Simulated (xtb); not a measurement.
## C2H9BOSi: frequency calculation (part 1 of 2)

- system: C2H9BOSi, SMILES CCBO[SiH3]
- method: GFN2-xTB (xtb 6.7.1 later snapshot)

The geometry was optimised with GFN2-xTB.

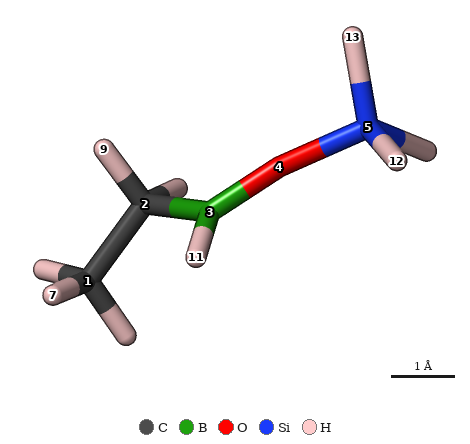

*The structure as given in the input (stick view, seen at an oblique angle; atoms are numbered from 1 in the order of the input).*

Bond lengths as drawn: B–C 1.59 Å, B–H 1.18 Å, B–O 1.32 Å, C–C 1.53 Å, C–H 1.09 to 1.10 Å, H–Si 1.46 to 1.47 Å and O–Si 1.61 Å.

### Key numbers

| quantity | value |
| --- | --- |
| outcome | converged |
| electrons treated | 30 |
| total energy | −15.999016 hartree |
| dispersion energy | −0.007073 hartree |
| basis functions | 35 |
| HOMO | −10.47 eV |
| LUMO | −5.78 eV |
| zero-point energy | 0.105059 hartree |
| dipole moment | 0.58 D |
| wavenumbers, lowest and highest | 26 and 3040 cm⁻¹ |
| hardware | 1 thread of Arm Neoverse V1, 24 GiB of memory available, shared host |
| wall time | 4.8 s |
| peak memory | 0.076 GiB |

### Input file (input.xyz)
```
14

C     -1.56401     1.40636     1.34136
C     -0.21648     1.01630     0.73190
B     -0.12379    -0.48586     0.20655
O      0.74365    -0.79409    -0.73674
Si     1.59157    -1.64603    -1.80652
H     -1.54184     2.42838     1.71581
H     -1.81466     0.74366     2.16609
H     -2.35354     1.33294     0.59701
H      0.55686     1.14607     1.49644
H      0.03566     1.72068    -0.06433
H     -0.80597    -1.33580     0.66749
H      1.21566    -3.06346    -1.80434
H      2.98168    -1.47329    -1.38846
H      1.28211    -1.02506    -3.09337
```

Command:
```bash
xtb --ptb --hess --raman --parallel 1 -- input.xyz | tee input.out
```

### Output
```
* xtb version 6.7.1
   ID    Z sym.   atoms
    1    6 C      1, 2
    2    5 B      3
    3    8 O      4
    4   14 Si     5
    5    1 H      6-14

           -------------------------------------------------
          |                Calculation Setup                |
           -------------------------------------------------

          program call               : xtb --ptb --hess --raman --parallel 1 -- input.xyz
          coordinate file            : input.xyz
          omp threads                :                     1

           -------------------------------------------------
          |                 G F N 2 - x T B                 |
           -------------------------------------------------

      * Hamiltonian:
        H0-scaling (s, p, d)           1.850000    2.230000    2.230000
        zeta-weighting                 0.500000
      * Dispersion:
        s8                             2.700000
        a1                             0.520000
        a2                             5.000000
        s9                             5.000000
      * Repulsion:
        kExp                           1.500000    1.000000
        rExp                           1.000000
      * Coulomb:
        alpha                          2.000000
        third order                    shell-resolved
        anisotropic                    true
        a3                             3.000000
        a5                             4.000000
        cn-shift                       1.200000
        cn-exp                         4.000000
        max-rad                        5.000000

          ...................................................
          :                      SETUP                      :
          :.................................................:
          :  # basis functions                  35          :
          :  # atomic orbitals                  34          :
          :  # shells                           20          :
          :  # electrons                        30          :
          :  max. iterations                   250          :
          :  Hamiltonian                  GFN2-xTB          :
          :  restarted?                      false          :
          :  GBSA solvation                  false          :
          :  PC potential                    false          :
          :  electronic temp.          300.0000000     K    :
          :  accuracy                    1.0000000          :
          :  -> integral cutoff          0.2500000E+02      :
          :  -> integral neglect         0.1000000E-07      :
          :  -> SCF convergence          0.1000000E-05 Eh   :
          :  -> wf. convergence          0.1000000E-03 e    :
          :  Broyden damping             0.4000000          :
          :  net charge                          0          :
          :  unpaired electrons                  0          :
          ...................................................

 iter      E             dE          RMSdq      gap      omega  full diag
   1    -15.9446837 -0.159447E+02  0.731E+00    5.96       0.0  T
   2    -16.1596210 -0.214937E+00  0.502E+00    3.97       1.0  T
   3    -16.1671732 -0.755212E-02  0.252E+00    4.88       1.0  T
   4    -16.1694142 -0.224101E-02  0.129E+00    4.33       1.0  T
   5    -16.1801089 -0.106947E-01  0.346E-01    4.71       1.0  T
   6    -16.1801377 -0.288589E-04  0.137E-01    4.70       1.0  T
   7    -16.1801333  0.438870E-05  0.559E-02    4.68       1.0  T
   8    -16.1801433 -0.994984E-05  0.189E-02    4.69       1.4  T
   9    -16.1801438 -0.541579E-06  0.500E-03    4.69       5.3  T
  10    -16.1801439 -0.368995E-07  0.311E-03    4.69       8.6  T
  11    -16.1801439 -0.161817E-07  0.956E-04    4.69      28.0  T
  12    -16.1801439 -0.475033E-08  0.366E-04    4.69      73.1  T

   *** convergence criteria satisfied after 12 iterations ***

         #    Occupation            Energy/Eh            Energy/eV
      -------------------------------------------------------------
         1        2.0000           -0.7572709             -20.6064
       ...           ...                  ...                  ...
         9        2.0000           -0.4835894             -13.1591
        10        2.0000           -0.4461752             -12.1410
        11        2.0000           -0.4452466             -12.1158
        12        2.0000           -0.4278527             -11.6425
        13        2.0000           -0.4215788             -11.4717
        14        2.0000           -0.4199356             -11.4270
        15        2.0000           -0.3847203             -10.4688 (HOMO)
        16                         -0.2123213              -5.7776 (LUMO)
        17                         -0.1795863              -4.8868
        18                         -0.1608134              -4.3760
        19                         -0.1577693              -4.2931
        20                         -0.0157117              -0.4275
       ...                                ...                  ...
        34                          0.8969932              24.4084
      -------------------------------------------------------------
                  HL-Gap            0.1723989 Eh            4.6912 eV
             Fermi-level           -0.2985208 Eh           -8.1232 eV

 SCC (total)                   0 d,  0 h,  0 min,  0.007 sec
 SCC setup                      ...        0 min,  0.000 sec (  1.279%)
 Dispersion                     ...        0 min,  0.000 sec (  0.839%)
 classical contributions        ...        0 min,  0.000 sec (  0.177%)
 integral evaluation            ...        0 min,  0.001 sec ( 12.710%)
 iterations                     ...        0 min,  0.004 sec ( 58.448%)
 molecular gradient             ...        0 min,  0.002 sec ( 25.334%)
 printout                       ...        0 min,  0.000 sec (  0.990%)

         :::::::::::::::::::::::::::::::::::::::::::::::::::::
         ::                     SUMMARY                     ::
         :::::::::::::::::::::::::::::::::::::::::::::::::::::
         :: total energy             -15.999016405786 Eh    ::
         :: gradient norm              0.000092794304 Eh/a0 ::
         :: HOMO-LUMO gap              4.691213361297 eV    ::
         ::.................................................::
         :: SCC energy               -16.180146780568 Eh    ::
         :: -> isotropic ES            0.052280864529 Eh    ::
         :: -> anisotropic ES          0.005315070906 Eh    ::
         :: -> anisotropic XC          0.003394131459 Eh    ::
         :: -> dispersion             -0.007073386829 Eh    ::
         :: repulsion energy           0.181130374781 Eh    ::
         :: add. restraining           0.000000000000 Eh    ::
         :: total charge               0.000000000000 e     ::
         :::::::::::::::::::::::::::::::::::::::::::::::::::::

           -------------------------------------------------
          |                Numerical Hessian                |
           -------------------------------------------------
step length          :   0.00500
SCC accuracy         :   0.30000
Hessian scale factor :   1.00000
frozen atoms in %    :   0.00000    0
RMS gradient         :   0.00009
estimated CPU  time      0.01 min
Hessian matrix computed using GFN2-xTB.

           -------------------------------------------------
          |                      P T B                      |
           -------------------------------------------------

                              @@@ @

Calculating vibrational intensities using PTB ...
estimated CPU  time      0.07 min
... done.

writing file <hessian>, containing the non-mass-weighted Hessian matrix in atomic units (Eₕ/Bohr²).

 projected vibrational frequencies (cm⁻¹)
eigval :       -0.00    -0.00    -0.00     0.00     0.00     0.00
eigval :       26.07    60.98    73.23   130.58   211.15   263.37
eigval :      339.64   580.55   591.29   631.11   753.80   770.19
eigval :      793.49   812.33   830.31   888.91   985.93  1050.93
eigval :     1067.01  1126.78  1232.52  1301.82  1412.57  1414.97
eigval :     1473.62  1508.55  1512.45  2221.22  2263.85  2277.86
eigval :     2505.37  2937.60  2976.29  3016.08  3033.14  3039.85
           -------------------------------------------------
          |                Property Printout                |
           -------------------------------------------------

    * Orbital Energies and Occupations

         #    Occupation            Energy/Eh            Energy/eV
      -------------------------------------------------------------
         1        2.0000           -0.7572729             -20.6064
       ...           ...                  ...                  ...
         3        2.0000           -0.5953002             -16.1989
         4        2.0000           -0.5553212             -15.1111
         5        2.0000           -0.5337365             -14.5237
         6        2.0000           -0.5086439             -13.8409
         7        2.0000           -0.5061207             -13.7722
         8        2.0000           -0.4881469             -13.2832
         9        2.0000           -0.4835900             -13.1592
        10        2.0000           -0.4461768             -12.1411
        11        2.0000           -0.4452478             -12.1158
        12        2.0000           -0.4278534             -11.6425
        13        2.0000           -0.4215801             -11.4718
        14        2.0000           -0.4199367             -11.4271
        15        2.0000           -0.3847228             -10.4688 (HOMO)
        16                         -0.2123292              -5.7778 (LUMO)
        17                         -0.1795889              -4.8869
        18                         -0.1608155              -4.3760
        19                         -0.1577718              -4.2932
        20                         -0.0157128              -0.4276
        21                          0.0142548               0.3879
        22                          0.1252647               3.4086
        23                          0.1686230               4.5885
        24                          0.1749620               4.7610
        25                          0.1884691               5.1285
        26                          0.2007135               5.4617
       ...                                ...                  ...
        34                          0.8969913              24.4084
      -------------------------------------------------------------
                  HL-Gap            0.1723936 Eh            4.6911 eV
             Fermi-level           -0.2985260 Eh           -8.1233 eV

     #   Z          covCN         q      C6AA      α(0)
     1   6          3.750    -0.102    22.511     6.767
     2   6          3.720    -0.145    23.424     6.913
     3   5          2.638     0.340    16.762     6.910
     4   8          1.558    -0.374    20.415     6.096
     5  14          3.543     0.499    99.230    19.198
     6   1          0.925     0.032     2.553     2.499
     7   1          0.925     0.031     2.575     2.510
     8   1          0.925     0.028     2.611     2.527
     9   1          0.924     0.040     2.453     2.449
    10   1          0.924     0.034     2.536     2.490
    11   1          0.934    -0.115     6.112     3.866
    12   1          0.917    -0.091     5.269     3.590
    13   1          0.919    -0.089     5.186     3.562
    14   1          0.919    -0.088     5.169     3.556

 Mol. C6AA /au·bohr⁶  :       2035.186001
 Mol. C8AA /au·bohr⁸  :      57531.346376
 Mol. α(0) /au        :         72.931050

Wiberg/Mayer (AO) data.
largest (>0.10) Wiberg bond orders for each atom

 ---------------------------------------------------------------------------
     #   Z sym  total        # sym  WBO       # sym  WBO       # sym  WBO
 ---------------------------------------------------------------------------
     1   6      3.995 --     2      1.017     8      0.990     7      0.989
                             6      0.988
     2   6      3.978 --     1      1.017     3      0.994    10      0.971
                             9      0.950
     3   5      3.301 --     4      1.255     2      0.994    11      0.947
     4   8      2.463 --     3      1.255     5      1.090
     5  14      3.845 --     4      1.090    12      0.894    14      0.893
                            13      0.893
     6   1      0.998 --     1      0.988
     7   1      0.999 --     1      0.989
     8   1      0.999 --     1      0.990
     9   1      0.998 --     2      0.950
    10   1      0.999 --     2      0.971
    11   1      0.987 --     3      0.947
    12   1      0.992 --     5      0.894
    13   1      0.992 --     5      0.893
    14   1      0.992 --     5      0.893
```
